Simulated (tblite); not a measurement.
# Run report: C3H9Ge, frequency calculation

The run: frequency calculation of C3H9Ge, multiplicity 2, SMILES CC[CH][GeH3]. Method and program: GFN2-xTB, U-SCC (tblite 0.8.0).

The geometry was optimised with GFN2-xTB.

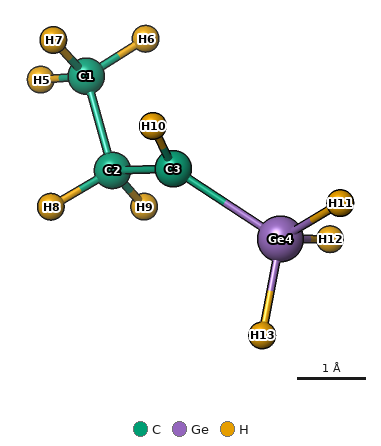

*The structure as given in the input (ball-and-stick view, seen at a tilt; atoms are numbered from 1 in the order of the input). Sticks mark near contacts.*

Bond lengths as drawn: C–C 1.49 to 1.53 Å, C–Ge 1.91 Å, C–H 1.08 to 1.10 Å and Ge–H 1.49 to 1.50 Å.

**Input file (job.py)**
```python
# GFN2-xTB harmonic vibrations
import json
import numpy as np
from tblite.interface import Calculator
from tblite.interface import symbols_to_numbers
from ase.data import atomic_masses

symbols = list(map(str, np.loadtxt("start.xyz", skiprows=2, usecols=0, dtype=str, ndmin=1)))
numbers = np.array(symbols_to_numbers(symbols))
positions = np.loadtxt("start.xyz", skiprows=2, usecols=(1, 2, 3), ndmin=2) / 0.529177210903

calculator = Calculator("GFN2-xTB", numbers, positions, charge=0, uhf=1)
calculator.set("verbosity", 0)
calculator.set("accuracy", 0.01)
calculator.add("spin-polarization", 1.0)
result = calculator.singlepoint()
h = 0.005  # bohr
n = positions.size
H, D = np.zeros((n, n)), np.zeros((n, 3))
for a in range(n):
    g, d = [], []
    for sign in (1, -1):
        x = positions.ravel().copy()
        x[a] += sign * h
        calculator.update(x.reshape(-1, 3))
        y = calculator.singlepoint()
        g.append(y.get('gradient').ravel())
        d.append(y.get('dipole'))
    H[a], D[a] = (g[0] - g[1]) / (2 * h), (d[0] - d[1]) / (2 * h)
mass = np.repeat(atomic_masses[numbers], 3)
H = (H + H.T) / 2 / np.sqrt(np.outer(mass, mass))
# project out translations and rotations
com = positions - atomic_masses[numbers] @ positions / atomic_masses[numbers].sum()
T = [np.tile(v, len(numbers)) for v in np.eye(3)] + [np.cross(com, v).ravel() for v in np.eye(3)]
U, sv, _ = np.linalg.svd((np.array(T) * np.sqrt(mass)).T)
Q = U[:, (sv > 1e-3 * sv.max()).sum():]
w, V = np.linalg.eigh(Q.T @ H @ Q)
freq = np.sign(w) * np.sqrt(np.abs(w)) * 5140.487
inten = (((Q @ V).T / np.sqrt(mass)) @ D) ** 2
inten = inten.sum(axis=1) * 974.88
print(f"E = {result.get('energy'):.8f} Eh, max gradient {np.abs(result.get('gradient')).max():.2e} Eh/bohr")
print("mode   frequency/cm^-1   IR/(km/mol)")
for i, (v, s) in enumerate(zip(freq, inten), 1):
    print(f"{i:4d} {v:14.2f} {s:14.3f}")
zpe = freq[freq > 0].sum() / 2 / 219474.63
print(f"imaginary modes: {(freq < -10).sum()}, zero-point energy {zpe:.6f} Eh = {zpe * 627.5095:.4f} kcal/mol")
out = {k: np.asarray(result.get(k)).tolist() for k in ("energy", "gradient", "charges", "dipole", "orbital-energies", "orbital-occupations")}
out.update(symbols=symbols, positions=(positions * 0.529177210903).tolist(), frequencies=freq.tolist(), intensities=inten.tolist(), zpe=zpe)
json.dump(out, open("results.json", "w"))
```

**File start.xyz**
```
13
start geometry
C     -0.529418     1.883925    -0.387657
C     -0.408160     0.658852     0.521353
C      0.691239    -0.246145     0.097200
Ge     0.509209    -2.145694    -0.062094
H     -1.328151     2.535765    -0.041224
H     -0.750079     1.575439    -1.407034
H      0.401123     2.447398    -0.392695
H     -0.217978     1.010929     1.544134
H     -1.355866     0.113868     0.535868
H      1.642636     0.228425    -0.097847
H      1.616356    -2.717442    -0.883622
H     -0.801862    -2.497777    -0.690725
H      0.530973    -2.847553     1.264335
```

Run on 1 thread of Intel Xeon @ 2.50GHz (Skylake/Cascade Lake), 189 GiB of memory available, shared host.

Command:
```bash
python job.py
```

**The program's output**
```
E = -12.85330401 Eh, max gradient 1.66e-05 Eh/bohr
mode   frequency/cm^-1   IR/(km/mol)
   1          30.79          0.133
   2          42.84          0.045
   3         182.40          0.043
   4         239.53          0.528
   5         313.47          3.535
   6         438.40          0.055
   7         499.27         96.663
   8         516.91        106.483
   9         650.92         58.121
  10         787.51        355.712
  11         813.34         25.952
  12         840.04        124.395
  13         874.52        103.307
  14         965.86          5.792
  15        1028.18          4.088
  16        1054.38          5.020
  17        1153.19          1.081
  18        1209.83          1.498
  19        1235.73          1.311
  20        1329.76          0.612
  21        1406.24          0.992
  22        1462.34          1.132
  23        1497.68          3.600
  24        1502.64          2.093
  25        1967.67        210.117
  26        2025.30        425.191
  27        2077.24        472.766
  28        2875.48         32.333
  29        2954.28         31.762
  30        3030.81         25.415
  31        3032.04         39.693
  32        3036.34         22.713
  33        3040.50         58.640
imaginary modes: 0, zero-point energy 0.100502 Eh = 63.0662 kcal/mol
```

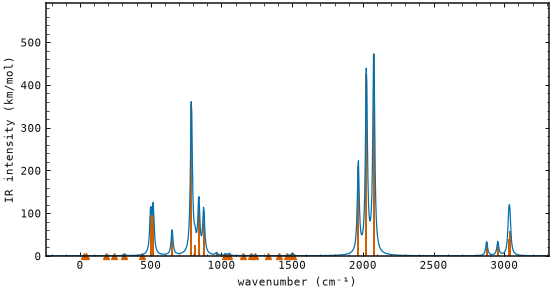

*Harmonic infrared spectrum, unscaled: sticks (degenerate modes added up, dark ones marked on the axis) with a Lorentzian envelope of 16 cm⁻¹ full width, scaled to the tallest stick.*

33 modes from 31 to 3041 cm⁻¹, none imaginary. The strongest line is at 2077 cm⁻¹ (473 km/mol).

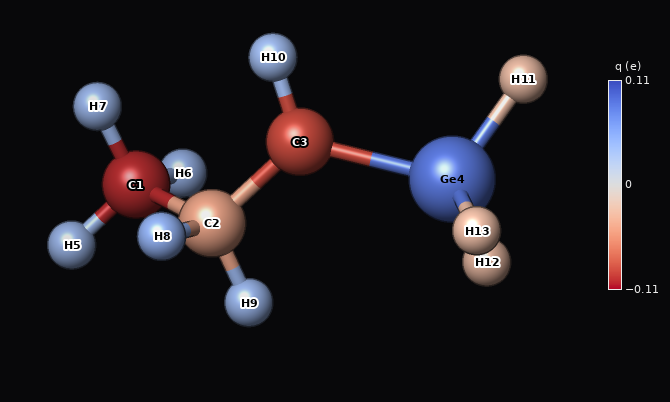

*Mulliken charges, as the colour of each atom (ball-and-stick view, seen at a tilt; atoms are numbered from 1 in the order of the input).*

By element: C −0.10 to −0.04, Ge +0.08 and H −0.03 to +0.05 e.

**Key numbers**

| quantity | value |
| --- | --- |
| outcome | converged |
| total energy | −12.853304 hartree |
| basis functions | 30 |
| largest force | 0.001 eV/Å |
| zero-point energy | 0.100502 hartree |
| dipole moment | 1.34 D |
| wavenumbers, lowest and highest | 31 and 3041 cm⁻¹ |
| wall time | 2.2 s |
| peak memory | 0.068 GiB |
